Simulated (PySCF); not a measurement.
C3H7ClGe: geometry relaxation

The run: geometry relaxation of C3H7ClGe. Method and program: PBE0-D3(BJ)/def2-SVP geometry optimisation, gas phase (PySCF 2.14.0).

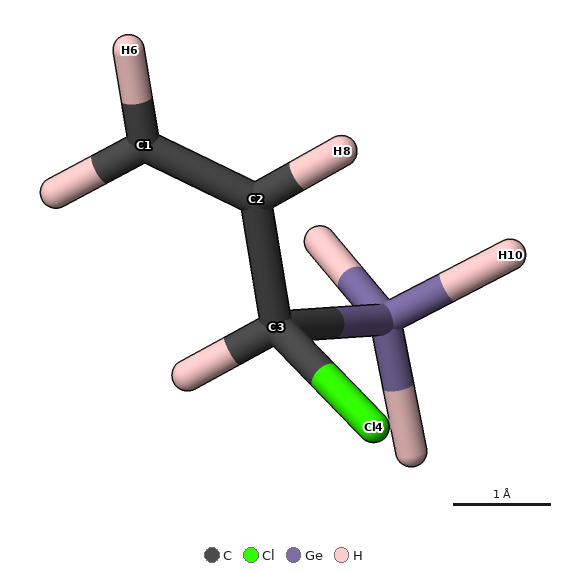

**Figure 1.** The starting structure (stick view, seen at a tilt; atoms are numbered from 1 in the order of the input). Sticks mark near contacts.

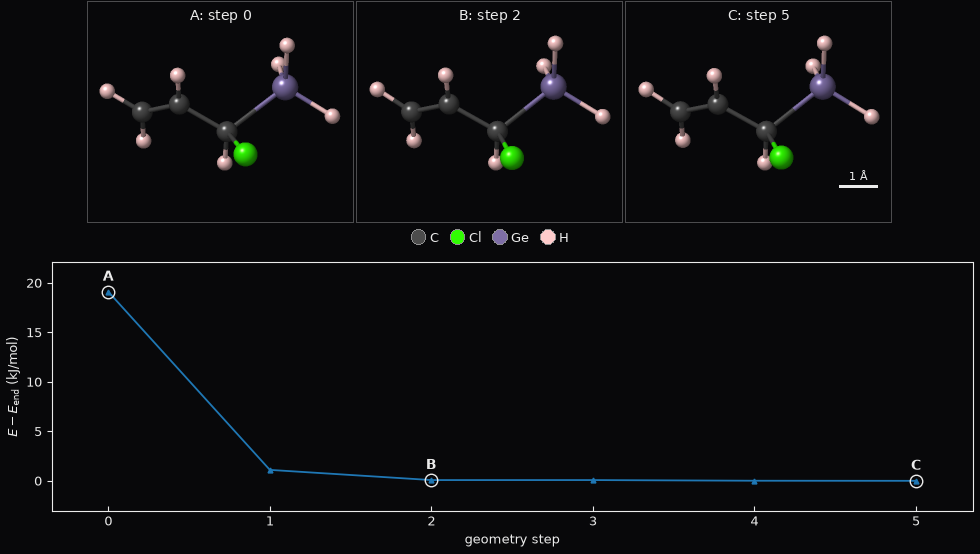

**Figure 2.** Frames of the relaxation (ball-and-stick view, seen at a tilt) above the curves, on which the letters mark them (steps are counted from 0).

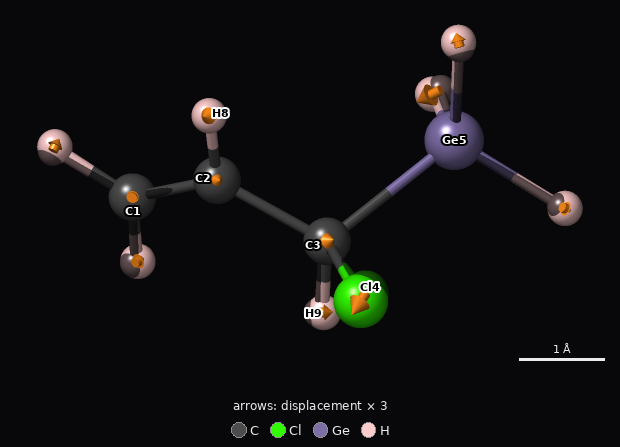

**Figure 3.** Start (faint) and end (solid) with the displacements as orange arrows, magnified 3 times (ball-and-stick view, seen at a tilt). The two geometries are laid on each other by the best rigid fit. The atom that moves furthest after the best rigid fit is H11 (0.12 Å). By element the largest moves are H 0.12 Å, Cl 0.11 Å, C 0.06 Å, Ge 0.02 Å. Distances before and after: Ge5–H12 1.483 → 1.536 Å, C1–C2 1.289 → 1.335 Å, Ge5–H10 1.502 → 1.537 Å, Ge5–H11 1.509 → 1.541 Å. Among the angles that change: Cl4–C3–Ge5 100.9° → 107.1°, H6–C1–H7 113.7° → 117.2°, C2–C1–H6 124.0° → 121.3°. Over 5 geometry steps the energy falls by 19.1 kJ/mol. The largest force component goes from 2.5 to 0.011 eV/Å. (Atoms are counted from 1 in the order of the input.)

The input and output of the run follow.

**Input**
```
{"job": {"xc": "PBE0", "basis": "def2-SVP", "d3": "d3bj", "grid": 1, "shake": 0.01, "kind": "geom"}, "charge": 0, "multiplicity": 1}
C     -1.939440     0.659330     0.497400
C     -1.016230    -0.235370     0.405930
C     -0.024750    -0.278760    -0.683010
Cl     0.101070    -1.921910    -1.391030
Ge     1.850820    -0.002190    -0.035310
H     -2.657450     0.712580     1.313220
H     -2.065690     1.450140    -0.254910
H     -0.895730    -0.992940     1.159990
H     -0.273440     0.404430    -1.467540
H      2.146850    -1.025570     1.023620
H      2.007970     1.366710     0.580440
H      2.805700    -0.164730    -1.157830
```

The first line tells a small driver script what to run in PySCF; the rest is the geometry in Å.

Run as:
```bash
OMP_NUM_THREADS=1 python <driver script> task.json out
```

**Log**
```
step   0  E = -2654.64755347  max force = 0.048423
step   1  E = -2654.65440980  max force = 0.006761
step   2  E = -2654.65480219  max force = 0.001378
step   3  E = -2654.65480174  max force = 0.001650
step   4  E = -2654.65482741  max force = 0.000551
step   5  E = -2654.65483121  max force = 0.000203
optimisation converged
```

**Trajectory as extended XYZ (Å, eV, eV/Å), 6 frames, from step=0 to step=5**
```
12
Properties=species:S:1:pos:R:3:forces:R:3 step=0 energy=-72236.63932
C    -1.9394    0.6593    0.4974   -2.3647   2.4900   0.0018
C    -1.0162   -0.2354    0.4059    1.9041  -1.6497  -0.4727
C    -0.0248   -0.2788   -0.6830    1.1561  -0.5179   0.8489
Cl    0.1011   -1.9219   -1.3910   -0.2823  -0.4325  -0.3158
Ge    1.8508   -0.0022   -0.0353   -0.9103   0.2955   0.1894
H    -2.6574    0.7126    1.3132   -0.0023  -0.1348   0.2646
H    -2.0657    1.4501   -0.2549    0.0734  -0.1353  -0.0323
H    -0.8957   -0.9929    1.1600   -0.0030  -0.5635   0.5612
H    -0.2734    0.4044   -1.4675   -0.1833   0.6522  -0.8383
H     2.1469   -1.0256    1.0236    0.0076  -0.5067   0.4382
H     2.0080    1.3667    0.5804    0.0212   0.6097   0.2176
H     2.8057   -0.1647   -1.1578    0.5835  -0.1071  -0.8625
12
Properties=species:S:1:pos:R:3:forces:R:3 step=1 energy=-72236.82590
C    -2.6290   -0.6569   -0.5739    0.3477  -0.3214  -0.0675
C    -1.6700   -1.5883   -0.6725   -0.2912   0.2034   0.0960
C    -0.6599   -1.6391   -1.7575   -0.1134   0.1446  -0.2859
Cl   -0.6486   -3.2821   -2.5327    0.1019   0.1854   0.1193
Ge    1.1568   -1.2346   -1.0795    0.2213  -0.1674  -0.0712
H    -3.3098   -0.6377    0.2766   -0.0731   0.0158   0.0749
H    -2.7537    0.1098   -1.3409   -0.0280   0.0904  -0.0517
H    -1.5725   -2.3561    0.1053   -0.0065   0.0043  -0.0105
H    -0.9060   -0.9197   -2.5627    0.0350  -0.1706   0.1782
H     1.4739   -2.2646    0.0288   -0.0006   0.1108  -0.0974
H     1.1938    0.1991   -0.4956   -0.0464  -0.1320  -0.0801
H     2.1667   -1.3706   -2.2498   -0.1466   0.0369   0.1960
12
Properties=species:S:1:pos:R:3:forces:R:3 step=2 energy=-72236.83657
C    -2.6275   -0.6571   -0.5762    0.0459  -0.0487   0.0164
C    -1.6753   -1.5893   -0.6684   -0.0614   0.0709  -0.0136
C    -0.6627   -1.6337   -1.7539   -0.0112   0.0055  -0.0268
Cl   -0.6256   -3.2706   -2.5216    0.0292  -0.0024   0.0116
Ge    1.1583   -1.2439   -1.0837    0.0384  -0.0550  -0.0198
H    -3.3168   -0.6352    0.2713   -0.0082   0.0156  -0.0065
H    -2.7433    0.1177   -1.3410   -0.0147   0.0002   0.0134
H    -1.5827   -2.3592    0.1073   -0.0023  -0.0038  -0.0158
H    -0.9103   -0.9205   -2.5548   -0.0043  -0.0171   0.0297
H     1.4866   -2.2620    0.0201    0.0012   0.0032  -0.0014
H     1.1825    0.1835   -0.5091   -0.0043   0.0281   0.0058
H     2.1585   -1.3704   -2.2443   -0.0081   0.0034   0.0070
12
Properties=species:S:1:pos:R:3:forces:R:3 step=3 energy=-72236.83656
C    -2.6351   -0.6551   -0.5706    0.0324   0.0480  -0.0780
C    -1.6790   -1.5804   -0.6774    0.0098  -0.0848   0.0777
C    -0.6596   -1.6326   -1.7574   -0.0427   0.0530   0.0147
Cl   -0.6143   -3.2735   -2.5139   -0.0023  -0.0127   0.0041
Ge    1.1630   -1.2482   -1.0845   -0.0145   0.0065   0.0082
H    -3.3227   -0.6417    0.2787    0.0159  -0.0140  -0.0069
H    -2.7596    0.1268   -1.3267   -0.0069   0.0076   0.0038
H    -1.5866   -2.3545    0.0937   -0.0009  -0.0195   0.0080
H    -0.9028   -0.9237   -2.5614   -0.0006   0.0132  -0.0251
H     1.4869   -2.2601    0.0249   -0.0018  -0.0078   0.0070
H     1.1878    0.1839   -0.5184    0.0047   0.0128   0.0053
H     2.1637   -1.3819   -2.2413    0.0070  -0.0022  -0.0189
12
Properties=species:S:1:pos:R:3:forces:R:3 step=4 energy=-72236.83726
C    -2.6313   -0.6550   -0.5741    0.0068   0.0194  -0.0160
C    -1.6791   -1.5851   -0.6726    0.0078  -0.0283   0.0156
C    -0.6617   -1.6331   -1.7544   -0.0072   0.0170   0.0165
Cl   -0.6153   -3.2726   -2.5143    0.0014  -0.0126   0.0000
Ge    1.1617   -1.2471   -1.0844   -0.0094   0.0075   0.0050
H    -3.3212   -0.6371    0.2730    0.0017  -0.0010  -0.0017
H    -2.7502    0.1251   -1.3329   -0.0024   0.0015   0.0025
H    -1.5889   -2.3591    0.0993   -0.0037  -0.0060  -0.0025
H    -0.9075   -0.9226   -2.5565   -0.0018   0.0039  -0.0135
H     1.4893   -2.2614    0.0221   -0.0012  -0.0043   0.0040
H     1.1862    0.1842   -0.5151    0.0040   0.0041   0.0018
H     2.1598   -1.3771   -2.2446    0.0041  -0.0013  -0.0116
12
Properties=species:S:1:pos:R:3:forces:R:3 step=5 energy=-72236.83736
C    -2.6291   -0.6535   -0.5749   -0.0008   0.0085   0.0033
C    -1.6803   -1.5874   -0.6717    0.0015  -0.0038  -0.0034
C    -0.6625   -1.6343   -1.7529    0.0025   0.0036   0.0105
Cl   -0.6136   -3.2747   -2.5119    0.0012  -0.0048   0.0005
Ge    1.1609   -1.2463   -1.0842   -0.0020   0.0054   0.0018
H    -3.3213   -0.6337    0.2703    0.0015  -0.0003   0.0003
H    -2.7435    0.1279   -1.3329   -0.0002  -0.0002  -0.0010
H    -1.5934   -2.3630    0.0989   -0.0037  -0.0029  -0.0034
H    -0.9089   -0.9243   -2.5558   -0.0015  -0.0033  -0.0061
H     1.4898   -2.2607    0.0222   -0.0004  -0.0006   0.0006
H     1.1862    0.1854   -0.5150    0.0019  -0.0012  -0.0004
H     2.1573   -1.3762   -2.2466   -0.0001  -0.0005  -0.0026
```

**Summary**

```csv
quantity,value
outcome,converged
total energy,−2654.654831 hartree
dipole moment,1.65 D
point group,C1
hardware,"1 CPU thread, shared host"
wall time,22 s
peak memory,0.54 GiB
```

Hardware: one thread of AMD EPYC 9R45. The machine was shared with other jobs.
